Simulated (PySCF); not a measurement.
# One shape, several levels: CHBClN (SMILES N#CBCl)

We compute a comparison of 3 runs (N12-SX-D3(BJ)/aug-pcseg-1, N12-SX/aug-pcseg-1, CASSCF(8,9)/ccECP-cc-pVTZ) of CHBClN. Input form: a Python script.

The calculation is run with PySCF 2.14.0.

2 further runs of the same task are left out: 2 set aside as unsound or not needed.

### 1 Starting point

CHBClN has 5 atoms, charge 0, and is taken as a singlet. As SMILES, `N#CBCl`. The coordinates come from a PBE0-D4/def2-TZVP relaxation.

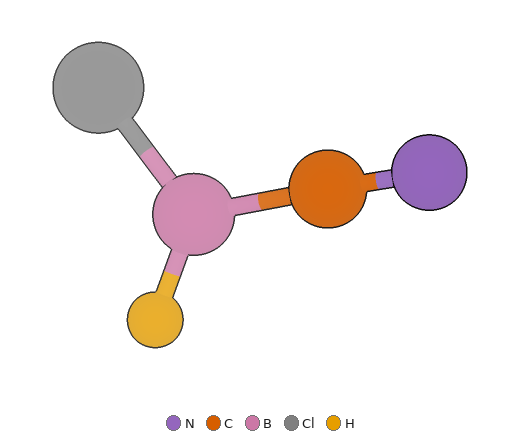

Viewed from a chosen angle; nitrogen purple, carbon orange, boron pink, chlorine grey, hydrogen amber.

### 2 A single-point energy at N12-SX-D3(BJ)/aug-pcseg-1 (density fitting with aug-cc-pvtz-jkfit) (run 1)

The input, run.py:

```python
from pyscf import gto, dft

system = gto.M(
    atom='''
N        1.053200      -1.411100       1.218200
C        0.513400      -0.630900       0.564200
B       -0.176600       0.429700      -0.293300
Cl      -1.594500       0.005200      -1.176200
H        0.254400       1.533500      -0.354200
''',
    max_memory=1860,
    basis='aug-pcseg-1',
    charge=0,
    verbose=3,
)

myscf = dft.RKS(system, xc='n12-sx')
myscf = myscf.density_fit(auxbasis='aug-cc-pvtz-jkfit')
myscf.disp = 'd3bj'
myscf.kernel()

e_tot = myscf.e_tot
print('Final energy', e_tot)
```

The run is started by

```bash
$ OMP_NUM_THREADS=1 python run.py
```

What it wrote:

```text
converged SCF energy = -578.375149559563
Final energy -578.3751495595628
```

Run time: 14 s. Hardware: 1 thread of Arm Neoverse V2, shared host; peak memory 0.43 GiB.

### 3 A single-point energy at N12-SX/aug-pcseg-1 (density fitting with aug-cc-pvtz-jkfit) (run 2)

The input, run.py:

```python
from pyscf import gto, dft

mol = gto.Mole()
mol.atom = '''
N        1.053200      -1.411100       1.218200
C        0.513400      -0.630900       0.564200
B       -0.176600       0.429700      -0.293300
Cl      -1.594500       0.005200      -1.176200
H        0.254400       1.533500      -0.354200
'''
mol.basis = 'aug-pcseg-1'
mol.max_memory = 1860
mol.verbose = 3
mol.charge = 0
mol.build()

mf = dft.RKS(mol)
mf.xc = 'n12-sx'
mf = mf.density_fit(auxbasis='aug-cc-pvtz-jkfit')
mf.kernel()

energy = mf.e_tot
print(f'total energy: {energy:.8f} hartree')
```

The run is started by

```bash
$ OMP_NUM_THREADS=1 python run.py
```

What it wrote:

```text
converged SCF energy = -578.372196300587
total energy: -578.37219630 hartree
```

Wall time 14 s (1 thread of Arm Neoverse V2, shared host); peak memory 0.42 GiB.

### 4 A single-point energy at CASSCF(8,9)/ccECP-cc-pVTZ (core potential) (run 3)

The input, calc.py:

```python
from pyscf import gto, scf, mcscf

mol = gto.M(
    atom='''
N        1.053200      -1.411100       1.218200
C        0.513400      -0.630900       0.564200
B       -0.176600       0.429700      -0.293300
Cl      -1.594500       0.005200      -1.176200
H        0.254400       1.533500      -0.354200
''',
    verbose=4,
    basis='ccecp-cc-pvtz',
    max_memory=1860,
    ecp='ccecp',
)

myscf = scf.RHF(mol)
myscf.kernel()

cas = mcscf.CASSCF(myscf, 9, 8)
cas.fix_spin_(ss=0.0)
cas.natorb = True
cas.kernel()
etot = cas.e_tot
print('E(%s) = %.9f' % ('CASSCF', etot))
```

The run is started by

```bash
$ OMP_NUM_THREADS=1 python calc.py
```

What it wrote:

```text
PySCF version 2.14.0

[INPUT] num. atoms = 5
[INPUT] num. electrons = 20
[INPUT] charge = 0
[INPUT] spin (= nelec alpha-beta = 2S) = 0
[INPUT] symmetry False subgroup None
[INPUT] Mole.unit = angstrom
[INPUT] Symbol           X                Y                Z      unit          X                Y                Z       unit  Magmom
[INPUT]  1 N      1.053200000000  -1.411100000000   1.218200000000 AA    1.990259554392  -2.666592534374   2.302064364945 Bohr   0.0
[INPUT]  2 C      0.513400000000  -0.630900000000   0.564200000000 AA    0.970185392352  -1.192228211988   1.066183479480 Bohr   0.0
[INPUT]  3 B     -0.176600000000   0.429700000000  -0.293300000000 AA   -0.333725633598   0.812015315726  -0.554256672335 Bohr   0.0
[INPUT]  4 Cl    -1.594500000000   0.005200000000  -1.176200000000 AA   -3.013168305619   0.009826575848  -2.222695867713 Bohr   0.0
[INPUT]  5 H      0.254400000000   1.533500000000  -0.354200000000 AA    0.480746326089   2.897895012021  -0.669340993321 Bohr   0.0

[... 48 lines left out ...]
converged SCF energy = -33.2714495365746
[... 23 lines left out ...]
sorting_mo_energy = False
[... 48 lines left out ...]
1-step CASSCF converged in  17 macro (284 JK  60 micro) steps
[... 3 lines left out ...]
Natural orbital (expansion on meta-Lowdin AOs) in CAS space
[... 28 lines left out ...]
CASSCF energy = -33.3992852157802
[... 1 line left out ...]
E(CASSCF) = -33.399285216
```

It took 2.7 min on 1 thread of Arm Neoverse V2, shared host; peak memory 0.56 GiB.

### 5 Overview of the runs

```csv
run,level,integral approximation,integration grid,energy (Eh),dipole moment (D) of the reference,HOMO energy (eV),LUMO energy (eV),wall time
1,N12-SX-D3(BJ)/aug-pcseg-1 (density fitting with aug-cc-pvtz-jkfit),aug-cc-pvtz-jkfit,3,-578.375150,2.60,-9.26,-3.48,14 s
2,N12-SX/aug-pcseg-1 (density fitting with aug-cc-pvtz-jkfit),aug-cc-pvtz-jkfit,3,-578.372196,2.60,-9.26,-3.48,14 s
3,"CASSCF(8,9)/ccECP-cc-pVTZ (core potential)",none,–,-33.399285,2.77,-13.14,0.53,2.7 min
```

### 6 What came out

```
                                    quantity         value
                         run 3: total energy  -33.39929 Eh
 run 3: dipole moment (Hartree–Fock density)        2.77 D
  run 3: HOMO energy (Hartree–Fock orbitals)     -13.14 eV
  run 3: LUMO energy (Hartree–Fock orbitals)       0.53 eV
run 3: HOMO–LUMO gap (Hartree–Fock orbitals)      13.67 eV
```

Some runs of one species differ in core potentials or relativity; totals across that change don't compare. All runs together took 3.2 min, the longest 2.7 min.
